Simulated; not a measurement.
# Molecular dynamics, with input and output: BSiNH8 (part 1 of 3)

BSiNH8, computed with RKS B3LYP-D4/6-31G*.

It belongs to a series of runs on one base structure; here: dynamics from the highest image of the converged band. Figures and captions count atoms from 1; the log counts them from 0 in places.

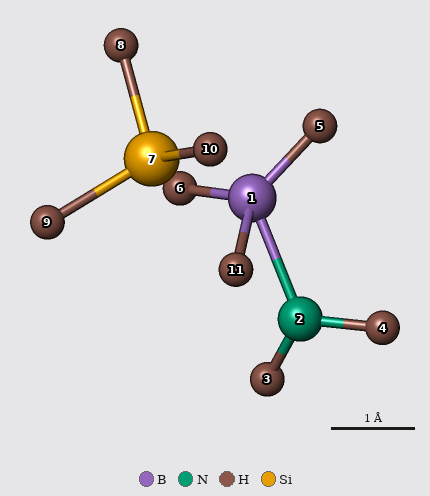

**Figure 1.** The starting structure (ball-and-stick view, seen at a tilt; atoms are numbered from 1 in the order of the input).

The input:
```yaml
crystal:
  periodic: [false, false, false]
  atoms:
    - { symbol: B, position_ang: [-0.250125, 0.219325, 0.541329] }
    - { symbol: "N", position_ang: [0.364801, -0.305234, 1.896801] }
    - { symbol: H, position_ang: [-0.247259, -0.780477, 2.546738] }
    - { symbol: H, position_ang: [1.307951, -0.670228, 1.883397] }
    - { symbol: H, position_ang: [0.484791, 0.132023, -0.4016] }
    - { symbol: H, position_ang: [-1.415693, -0.021196, 0.39694] }
    - { symbol: Si, position_ang: [-0.395722, 2.46164, 0.625155] }
    - { symbol: H, position_ang: [-0.981746, 2.598072, -0.734564] }
    - { symbol: H, position_ang: [-1.341298, 3.076023, 1.60336] }
    - { symbol: H, position_ang: [0.868509, 3.254451, 0.668844] }
    - { symbol: H, position_ang: [0.146891, 1.008602, 1.620502] }
basis:
  gaussian: { orbitals: "6-31G*" }
hamiltonian:
  xc: b3lyp
  dispersion: d4
md:
  timestep: 0.5
  n_steps: 200
  ensemble: nve
  temperature: 300.0
  initial_velocities: maxwell_boltzmann
  seed: 11048
```

Command:
```bash
dft run input.yaml --threads 1 --pin off --max-ram 2048MiB --backend cpu --events-out ev --progress --plain --runs-dir out
```

The program's output:
```
Engine: dft, aarch64-unknown-linux-gnu
Functional definition: B3LYP
  parameter a0 = 0.2
  parameter ax = 0.72
  parameter ac = 0.81
  exchange = (1 - a0 - ax)*slater_x + ax*b88_x + a0*exact_x
  correlation = (1 - ac)*vwn_rpa_c + ac*lyp_c
769 factors; integrals over basis functions are off by at most 6.7e-4 eV
mean field evaluation 1: about -10168.0338 eV, gradient 4.7e1 eV
mean field evaluation 2: about -10162.1562 eV, gradient 6.8e1 eV
mean field evaluation 4: about -10172.6765 eV, gradient 2.2e0 eV
mean field evaluation 8: about -10172.7046 eV, gradient 9.6e-2 eV
mean field evaluation 16: about -10172.7046 eV, gradient 3.7e-5 eV
mean field -10172.70460079 eV, -373.8399987722 hartree, gradient 3.7e-5 eV, S^2 0.000000; 0 other end points of the search recorded, 0 dependent functions left out
the calculation of the forces begins
reference -10172.70484400 eV, -373.8400077099 hartree; 17, 17 occupied and 48, 48 virtual orbitals, 769 factors
md step     0: t =     0.00 fs  T =   300.0 K  F+E_penalty+E_count = -10172.97466877 eV  E_kin = 0.349002 eV  conserved = -10172.62566677 eV  (24 SCF iters)
these checks for a lower state are left out or cut short: starts, cluster_reference, orbital_swaps, neighbouring_geometries, increment
769 factors; integrals over basis functions are off by at most 6.9e-4 eV
mean field -10172.69413893 eV, -373.8396143058 hartree, gradient 4.7e-5 eV, S^2 0.000000; 0 other end points of the search recorded, 0 dependent functions left out
the calculation of the forces begins
reference -10172.69438228 eV, -373.8396232488 hartree; 17, 17 occupied and 48, 48 virtual orbitals, 769 factors
md step     1: t =     0.50 fs  T =   291.2 K  F+E_penalty+E_count = -10172.96422247 eV  E_kin = 0.338785 eV  conserved = -10172.62543758 eV  (24 SCF iters, 3 dispersion substeps)
[... from here on the SCF iterations and repeated set-up lines of each step are left out, up to the last step ...]
md step     2: t =     1.00 fs  T =   267.2 K  F+E_penalty+E_count = -10172.93582622 eV  E_kin = 0.310858 eV  conserved = -10172.62496786 eV  (24 SCF iters, 3 dispersion substeps)
md step     3: t =     1.50 fs  T =   234.0 K  F+E_penalty+E_count = -10172.89665088 eV  E_kin = 0.272234 eV  conserved = -10172.62441698 eV  (24 SCF iters, 3 dispersion substeps)
md step     4: t =     2.00 fs  T =   198.9 K  F+E_penalty+E_count = -10172.85527178 eV  E_kin = 0.231348 eV  conserved = -10172.62392378 eV  (25 SCF iters, 3 dispersion substeps)
md step     5: t =     2.50 fs  T =   168.4 K  F+E_penalty+E_count = -10172.81944570 eV  E_kin = 0.195862 eV  conserved = -10172.62358334 eV  (25 SCF iters, 3 dispersion substeps)
md step     6: t =     3.00 fs  T =   147.1 K  F+E_penalty+E_count = -10172.79455130 eV  E_kin = 0.171107 eV  conserved = -10172.62344478 eV  (23 SCF iters, 3 dispersion substeps)
md step     7: t =     3.50 fs  T =   136.9 K  F+E_penalty+E_count = -10172.78278254 eV  E_kin = 0.159271 eV  conserved = -10172.62351172 eV  (23 SCF iters, 3 dispersion substeps)
md step     8: t =     4.00 fs  T =   137.0 K  F+E_penalty+E_count = -10172.78309329 eV  E_kin = 0.159351 eV  conserved = -10172.62374247 eV  (24 SCF iters, 3 dispersion substeps)
md step     9: t =     4.50 fs  T =   144.3 K  F+E_penalty+E_count = -10172.79189952 eV  E_kin = 0.167851 eV  conserved = -10172.62404822 eV  (25 SCF iters, 3 dispersion substeps)
md step    10: t =     5.00 fs  T =   154.9 K  F+E_penalty+E_count = -10172.80452620 eV  E_kin = 0.180221 eV  conserved = -10172.62430503 eV  (25 SCF iters, 3 dispersion substeps)
md step    11: t =     5.50 fs  T =   165.7 K  F+E_penalty+E_count = -10172.81715785 eV  E_kin = 0.192762 eV  conserved = -10172.62439588 eV  (25 SCF iters, 3 dispersion substeps)
md step    12: t =     6.00 fs  T =   175.6 K  F+E_penalty+E_count = -10172.82859612 eV  E_kin = 0.204312 eV  conserved = -10172.62428453 eV  (25 SCF iters, 3 dispersion substeps)
md step    13: t =     6.50 fs  T =   186.2 K  F+E_penalty+E_count = -10172.84072522 eV  E_kin = 0.216654 eV  conserved = -10172.62407093 eV  (25 SCF iters, 3 dispersion substeps)
md step    14: t =     7.00 fs  T =   200.3 K  F+E_penalty+E_count = -10172.85693956 eV  E_kin = 0.232991 eV  conserved = -10172.62394890 eV  (25 SCF iters, 3 dispersion substeps)
md step    15: t =     7.50 fs  T =   219.4 K  F+E_penalty+E_count = -10172.87924994 eV  E_kin = 0.255195 eV  conserved = -10172.62405533 eV  (24 SCF iters, 3 dispersion substeps)
md step    16: t =     8.00 fs  T =   242.4 K  F+E_penalty+E_count = -10172.90628890 eV  E_kin = 0.281948 eV  conserved = -10172.62434123 eV  (24 SCF iters, 3 dispersion substeps)
md step    17: t =     8.50 fs  T =   266.0 K  F+E_penalty+E_count = -10172.93403443 eV  E_kin = 0.309421 eV  conserved = -10172.62461351 eV  (24 SCF iters, 3 dispersion substeps)
md step    18: t =     9.00 fs  T =   287.1 K  F+E_penalty+E_count = -10172.95865264 eV  E_kin = 0.333946 eV  conserved = -10172.62470694 eV  (24 SCF iters, 3 dispersion substeps)
md step    19: t =     9.50 fs  T =   304.6 K  F+E_penalty+E_count = -10172.97900226 eV  E_kin = 0.354393 eV  conserved = -10172.62460917 eV  (25 SCF iters, 3 dispersion substeps)
md step    20: t =    10.00 fs  T =   320.2 K  F+E_penalty+E_count = -10172.99693489 eV  E_kin = 0.372488 eV  conserved = -10172.62444693 eV  (24 SCF iters, 3 dispersion substeps)
md step    21: t =    10.50 fs  T =   336.2 K  F+E_penalty+E_count = -10173.01549099 eV  E_kin = 0.391103 eV  conserved = -10172.62438806 eV  (24 SCF iters, 3 dispersion substeps)
md step    22: t =    11.00 fs  T =   354.0 K  F+E_penalty+E_count = -10173.03639906 eV  E_kin = 0.411855 eV  conserved = -10172.62454413 eV  (24 SCF iters, 3 dispersion substeps)
md step    23: t =    11.50 fs  T =   372.6 K  F+E_penalty+E_count = -10173.05835109 eV  E_kin = 0.433434 eV  conserved = -10172.62491680 eV  (24 SCF iters, 3 dispersion substeps)
md step    24: t =    12.00 fs  T =   388.1 K  F+E_penalty+E_count = -10173.07692500 eV  E_kin = 0.451540 eV  conserved = -10172.62538542 eV  (24 SCF iters, 3 dispersion substeps)
md step    25: t =    12.50 fs  T =   395.9 K  F+E_penalty+E_count = -10173.08634348 eV  E_kin = 0.460605 eV  conserved = -10172.62573888 eV  (24 SCF iters, 3 dispersion substeps)
md step    26: t =    13.00 fs  T =   392.7 K  F+E_penalty+E_count = -10173.08254989 eV  E_kin = 0.456786 eV  conserved = -10172.62576380 eV  (24 SCF iters, 3 dispersion substeps)
md step    27: t =    13.50 fs  T =   379.0 K  F+E_penalty+E_count = -10173.06627877 eV  E_kin = 0.440908 eV  conserved = -10172.62537029 eV  (24 SCF iters, 3 dispersion substeps)
md step    28: t =    14.00 fs  T =   360.7 K  F+E_penalty+E_count = -10173.04425208 eV  E_kin = 0.419559 eV  conserved = -10172.62469303 eV  (24 SCF iters, 3 dispersion substeps)
md step    29: t =    14.50 fs  T =   346.5 K  F+E_penalty+E_count = -10173.02710534 eV  E_kin = 0.403051 eV  conserved = -10172.62405399 eV  (24 SCF iters, 3 dispersion substeps)
md step    30: t =    15.00 fs  T =   344.6 K  F+E_penalty+E_count = -10173.02466157 eV  E_kin = 0.400899 eV  conserved = -10172.62376253 eV  (24 SCF iters, 3 dispersion substeps)
md step    31: t =    15.50 fs  T =   358.9 K  F+E_penalty+E_count = -10173.04141644 eV  E_kin = 0.417507 eV  conserved = -10172.62390912 eV  (24 SCF iters, 3 dispersion substeps)
md step    32: t =    16.00 fs  T =   387.5 K  F+E_penalty+E_count = -10173.07512956 eV  E_kin = 0.450781 eV  conserved = -10172.62434875 eV  (24 SCF iters, 3 dispersion substeps)
md step    33: t =    16.50 fs  T =   424.6 K  F+E_penalty+E_count = -10173.11885026 eV  E_kin = 0.494004 eV  conserved = -10172.62484624 eV  (24 SCF iters, 3 dispersion substeps)
md step    34: t =    17.00 fs  T =   463.5 K  F+E_penalty+E_count = -10173.16443589 eV  E_kin = 0.539233 eV  conserved = -10172.62520313 eV  (24 SCF iters, 3 dispersion substeps)
md step    35: t =    17.50 fs  T =   498.9 K  F+E_penalty+E_count = -10173.20568575 eV  E_kin = 0.580379 eV  conserved = -10172.62530643 eV  (24 SCF iters, 3 dispersion substeps)
md step    36: t =    18.00 fs  T =   528.7 K  F+E_penalty+E_count = -10173.24022834 eV  E_kin = 0.615077 eV  conserved = -10172.62515099 eV  (24 SCF iters, 3 dispersion substeps)
md step    37: t =    18.50 fs  T =   554.3 K  F+E_penalty+E_count = -10173.26973602 eV  E_kin = 0.644893 eV  conserved = -10172.62484292 eV  (24 SCF iters, 3 dispersion substeps)
md step    38: t =    19.00 fs  T =   579.3 K  F+E_penalty+E_count = -10173.29843088 eV  E_kin = 0.673890 eV  conserved = -10172.62454137 eV  (24 SCF iters, 3 dispersion substeps)
md step    39: t =    19.50 fs  T =   607.2 K  F+E_penalty+E_count = -10173.33072504 eV  E_kin = 0.706359 eV  conserved = -10172.62436561 eV  (24 SCF iters, 3 dispersion substeps)
md step    40: t =    20.00 fs  T =   640.4 K  F+E_penalty+E_count = -10173.36933553 eV  E_kin = 0.744992 eV  conserved = -10172.62434344 eV  (24 SCF iters, 3 dispersion substeps)
md step    41: t =    20.50 fs  T =   679.3 K  F+E_penalty+E_count = -10173.41468832 eV  E_kin = 0.790260 eV  conserved = -10172.62442849 eV  (24 SCF iters, 3 dispersion substeps)
md step    42: t =    21.00 fs  T =   722.8 K  F+E_penalty+E_count = -10173.46544558 eV  E_kin = 0.840893 eV  conserved = -10172.62455280 eV  (24 SCF iters, 3 dispersion substeps)
md step    43: t =    21.50 fs  T =   769.1 K  F+E_penalty+E_count = -10173.51942249 eV  E_kin = 0.894747 eV  conserved = -10172.62467559 eV  (24 SCF iters, 3 dispersion substeps)
md step    44: t =    22.00 fs  T =   816.1 K  F+E_penalty+E_count = -10173.57424689 eV  E_kin = 0.949456 eV  conserved = -10172.62479049 eV  (23 SCF iters, 3 dispersion substeps)
md step    45: t =    22.50 fs  T =   862.1 K  F+E_penalty+E_count = -10173.62782742 eV  E_kin = 1.002935 eV  conserved = -10172.62489277 eV  (24 SCF iters, 3 dispersion substeps)
md step    46: t =    23.00 fs  T =   906.1 K  F+E_penalty+E_count = -10173.67910335 eV  E_kin = 1.054057 eV  conserved = -10172.62504668 eV  (24 SCF iters, 3 dispersion substeps)
md step    47: t =    23.50 fs  T =   943.9 K  F+E_penalty+E_count = -10173.72320322 eV  E_kin = 1.098102 eV  conserved = -10172.62510099 eV  (24 SCF iters, 3 dispersion substeps)
md step    48: t =    24.00 fs  T =   974.3 K  F+E_penalty+E_count = -10173.75847049 eV  E_kin = 1.133463 eV  conserved = -10172.62500787 eV  (24 SCF iters, 3 dispersion substeps)
md step    49: t =    24.50 fs  T =   999.3 K  F+E_penalty+E_count = -10173.78724979 eV  E_kin = 1.162482 eV  conserved = -10172.62476768 eV  (23 SCF iters, 3 dispersion substeps)
md step    50: t =    25.00 fs  T =  1021.9 K  F+E_penalty+E_count = -10173.81327736 eV  E_kin = 1.188816 eV  conserved = -10172.62446181 eV  (24 SCF iters, 3 dispersion substeps)
md step    51: t =    25.50 fs  T =  1046.0 K  F+E_penalty+E_count = -10173.84111210 eV  E_kin = 1.216869 eV  conserved = -10172.62424345 eV  (24 SCF iters, 3 dispersion substeps)
md step    52: t =    26.00 fs  T =  1074.3 K  F+E_penalty+E_count = -10173.87393973 eV  E_kin = 1.249733 eV  conserved = -10172.62420698 eV  (24 SCF iters, 3 dispersion substeps)
md step    53: t =    26.50 fs  T =  1107.0 K  F+E_penalty+E_count = -10173.91217872 eV  E_kin = 1.287868 eV  conserved = -10172.62431060 eV  (24 SCF iters, 3 dispersion substeps)
md step    54: t =    27.00 fs  T =  1143.0 K  F+E_penalty+E_count = -10173.95408515 eV  E_kin = 1.329656 eV  conserved = -10172.62442926 eV  (23 SCF iters, 3 dispersion substeps)
md step    55: t =    27.50 fs  T =  1180.4 K  F+E_penalty+E_count = -10173.99761821 eV  E_kin = 1.373151 eV  conserved = -10172.62446759 eV  (24 SCF iters, 3 dispersion substeps)
md step    56: t =    28.00 fs  T =  1218.5 K  F+E_penalty+E_count = -10174.04193746 eV  E_kin = 1.417524 eV  conserved = -10172.62441334 eV  (24 SCF iters, 3 dispersion substeps)
md step    57: t =    28.50 fs  T =  1257.9 K  F+E_penalty+E_count = -10174.08767910 eV  E_kin = 1.463366 eV  conserved = -10172.62431270 eV  (24 SCF iters, 3 dispersion substeps)
md step    58: t =    29.00 fs  T =  1299.8 K  F+E_penalty+E_count = -10174.13630163 eV  E_kin = 1.512080 eV  conserved = -10172.62422175 eV  (24 SCF iters, 3 dispersion substeps)
md step    59: t =    29.50 fs  T =  1345.3 K  F+E_penalty+E_count = -10174.18918985 eV  E_kin = 1.565006 eV  conserved = -10172.62418360 eV  (24 SCF iters, 3 dispersion substeps)
md step    60: t =    30.00 fs  T =  1394.9 K  F+E_penalty+E_count = -10174.24692604 eV  E_kin = 1.622700 eV  conserved = -10172.62422575 eV  (24 SCF iters, 3 dispersion substeps)
md step    61: t =    30.50 fs  T =  1447.9 K  F+E_penalty+E_count = -10174.30881038 eV  E_kin = 1.684447 eV  conserved = -10172.62436373 eV  (25 SCF iters, 3 dispersion substeps)
md step    62: t =    31.00 fs  T =  1502.6 K  F+E_penalty+E_count = -10174.37260702 eV  E_kin = 1.748009 eV  conserved = -10172.62459758 eV  (24 SCF iters, 3 dispersion substeps)
md step    63: t =    31.50 fs  T =  1555.6 K  F+E_penalty+E_count = -10174.43458372 eV  E_kin = 1.809684 eV  conserved = -10172.62489933 eV  (24 SCF iters, 3 dispersion substeps)
md step    64: t =    32.00 fs  T =  1603.0 K  F+E_penalty+E_count = -10174.49002420 eV  E_kin = 1.864825 eV  conserved = -10172.62519967 eV  (24 SCF iters, 3 dispersion substeps)
md step    65: t =    32.50 fs  T =  1640.9 K  F+E_penalty+E_count = -10174.53436937 eV  E_kin = 1.908976 eV  conserved = -10172.62539344 eV  (24 SCF iters, 3 dispersion substeps)
md step    66: t =    33.00 fs  T =  1667.2 K  F+E_penalty+E_count = -10174.56486944 eV  E_kin = 1.939496 eV  conserved = -10172.62537383 eV  (23 SCF iters, 3 dispersion substeps)
md step    67: t =    33.50 fs  T =  1682.3 K  F+E_penalty+E_count = -10174.58216817 eV  E_kin = 1.957068 eV  conserved = -10172.62510001 eV  (24 SCF iters, 3 dispersion substeps)
md step    68: t =    34.00 fs  T =  1690.1 K  F+E_penalty+E_count = -10174.59083038 eV  E_kin = 1.966181 eV  conserved = -10172.62464950 eV  (23 SCF iters, 3 dispersion substeps)
md step    69: t =    34.50 fs  T =  1696.7 K  F+E_penalty+E_count = -10174.59805737 eV  E_kin = 1.973854 eV  conserved = -10172.62420365 eV  (24 SCF iters, 3 dispersion substeps)
md step    70: t =    35.00 fs  T =  1708.0 K  F+E_penalty+E_count = -10174.61089184 eV  E_kin = 1.986946 eV  conserved = -10172.62394543 eV  (24 SCF iters, 3 dispersion substeps)
md step    71: t =    35.50 fs  T =  1727.3 K  F+E_penalty+E_count = -10174.63343350 eV  E_kin = 2.009482 eV  conserved = -10172.62395180 eV  (24 SCF iters, 3 dispersion substeps)
md step    72: t =    36.00 fs  T =  1754.8 K  F+E_penalty+E_count = -10174.66563672 eV  E_kin = 2.041460 eV  conserved = -10172.62417683 eV  (23 SCF iters, 3 dispersion substeps)
md step    73: t =    36.50 fs  T =  1787.5 K  F+E_penalty+E_count = -10174.70397334 eV  E_kin = 2.079457 eV  conserved = -10172.62451627 eV  (24 SCF iters, 3 dispersion substeps)
md step    74: t =    37.00 fs  T =  1820.8 K  F+E_penalty+E_count = -10174.74303991 eV  E_kin = 2.118167 eV  conserved = -10172.62487300 eV  (24 SCF iters, 3 dispersion substeps)
md step    75: t =    37.50 fs  T =  1849.8 K  F+E_penalty+E_count = -10174.77713923 eV  E_kin = 2.151967 eV  conserved = -10172.62517211 eV  (23 SCF iters, 3 dispersion substeps)
md step    76: t =    38.00 fs  T =  1870.6 K  F+E_penalty+E_count = -10174.80151255 eV  E_kin = 2.176156 eV  conserved = -10172.62535649 eV  (23 SCF iters, 3 dispersion substeps)
md step    77: t =    38.50 fs  T =  1880.7 K  F+E_penalty+E_count = -10174.81324167 eV  E_kin = 2.187851 eV  conserved = -10172.62539082 eV  (23 SCF iters, 3 dispersion substeps)
md step    78: t =    39.00 fs  T =  1879.5 K  F+E_penalty+E_count = -10174.81177017 eV  E_kin = 2.186497 eV  conserved = -10172.62527338 eV  (24 SCF iters, 3 dispersion substeps)
md step    79: t =    39.50 fs  T =  1868.6 K  F+E_penalty+E_count = -10174.79889397 eV  E_kin = 2.173853 eV  conserved = -10172.62504122 eV  (23 SCF iters, 3 dispersion substeps)
md step    80: t =    40.00 fs  T =  1851.1 K  F+E_penalty+E_count = -10174.77816613 eV  E_kin = 2.153406 eV  conserved = -10172.62476019 eV  (24 SCF iters, 3 dispersion substeps)
md step    81: t =    40.50 fs  T =  1830.4 K  F+E_penalty+E_count = -10174.75387545 eV  E_kin = 2.129373 eV  conserved = -10172.62450274 eV  (24 SCF iters, 3 dispersion substeps)
md step    82: t =    41.00 fs  T =  1810.0 K  F+E_penalty+E_count = -10174.72995048 eV  E_kin = 2.105631 eV  conserved = -10172.62431904 eV  (24 SCF iters, 3 dispersion substeps)
md step    83: t =    41.50 fs  T =  1792.3 K  F+E_penalty+E_count = -10174.70922812 eV  E_kin = 2.085015 eV  conserved = -10172.62421305 eV  (24 SCF iters, 3 dispersion substeps)
md step    84: t =    42.00 fs  T =  1778.7 K  F+E_penalty+E_count = -10174.69341970 eV  E_kin = 2.069277 eV  conserved = -10172.62414312 eV  (24 SCF iters, 3 dispersion substeps)
md step    85: t =    42.50 fs  T =  1770.5 K  F+E_penalty+E_count = -10174.68372837 eV  E_kin = 2.059669 eV  conserved = -10172.62405947 eV  (23 SCF iters, 3 dispersion substeps)
md step    86: t =    43.00 fs  T =  1768.7 K  F+E_penalty+E_count = -10174.68153033 eV  E_kin = 2.057566 eV  conserved = -10172.62396480 eV  (24 SCF iters, 3 dispersion substeps)
md step    87: t =    43.50 fs  T =  1774.5 K  F+E_penalty+E_count = -10174.68825209 eV  E_kin = 2.064311 eV  conserved = -10172.62394123 eV  (24 SCF iters, 3 dispersion substeps)
md step    88: t =    44.00 fs  T =  1788.0 K  F+E_penalty+E_count = -10174.70410819 eV  E_kin = 2.080014 eV  conserved = -10172.62409415 eV  (23 SCF iters, 3 dispersion substeps)
md step    89: t =    44.50 fs  T =  1807.0 K  F+E_penalty+E_count = -10174.72656576 eV  E_kin = 2.102121 eV  conserved = -10172.62444489 eV  (23 SCF iters, 3 dispersion substeps)
md step    90: t =    45.00 fs  T =  1826.8 K  F+E_penalty+E_count = -10174.75008133 eV  E_kin = 2.125198 eV  conserved = -10172.62488290 eV  (24 SCF iters, 3 dispersion substeps)
md step    91: t =    45.50 fs  T =  1841.7 K  F+E_penalty+E_count = -10174.76779051 eV  E_kin = 2.142560 eV  conserved = -10172.62523018 eV  (24 SCF iters, 3 dispersion substeps)
md step    92: t =    46.00 fs  T =  1847.2 K  F+E_penalty+E_count = -10174.77421766 eV  E_kin = 2.148868 eV  conserved = -10172.62534991 eV  (24 SCF iters, 3 dispersion substeps)
md step    93: t =    46.50 fs  T =  1841.4 K  F+E_penalty+E_count = -10174.76742299 eV  E_kin = 2.142223 eV  conserved = -10172.62520047 eV  (24 SCF iters, 3 dispersion substeps)
md step    94: t =    47.00 fs  T =  1826.5 K  F+E_penalty+E_count = -10174.74971363 eV  E_kin = 2.124888 eV  conserved = -10172.62482565 eV  (24 SCF iters, 3 dispersion substeps)
md step    95: t =    47.50 fs  T =  1807.4 K  F+E_penalty+E_count = -10174.72699106 eV  E_kin = 2.102667 eV  conserved = -10172.62432412 eV  (23 SCF iters, 3 dispersion substeps)
md step    96: t =    48.00 fs  T =  1790.8 K  F+E_penalty+E_count = -10174.70718439 eV  E_kin = 2.083360 eV  conserved = -10172.62382420 eV  (24 SCF iters, 3 dispersion substeps)
md step    97: t =    48.50 fs  T =  1783.4 K  F+E_penalty+E_count = -10174.69819025 eV  E_kin = 2.074729 eV  conserved = -10172.62346120 eV  (23 SCF iters, 3 dispersion substeps)
md step    98: t =    49.00 fs  T =  1790.0 K  F+E_penalty+E_count = -10174.70572892 eV  E_kin = 2.082386 eV  conserved = -10172.62334339 eV  (22 SCF iters, 3 dispersion substeps)
md step    99: t =    49.50 fs  T =  1812.1 K  F+E_penalty+E_count = -10174.73164702 eV  E_kin = 2.108130 eV  conserved = -10172.62351692 eV  (21 SCF iters, 3 dispersion substeps)
md step   100: t =    50.00 fs  T =  1847.5 K  F+E_penalty+E_count = -10174.77322534 eV  E_kin = 2.149286 eV  conserved = -10172.62393943 eV  (24 SCF iters, 3 dispersion substeps)
md step   101: t =    50.50 fs  T =  1890.6 K  F+E_penalty+E_count = -10174.82385742 eV  E_kin = 2.199371 eV  conserved = -10172.62448607 eV  (24 SCF iters, 3 dispersion substeps)
```

Cost: a run of the B3LYP-D4/6-31G* dynamics calculation behind this (11 atoms in its input) took 7.8 min (wall time) on one thread of Arm Neoverse V1, with a peak memory of 0.12 GiB. The host was shared with other jobs. The program was a development build.
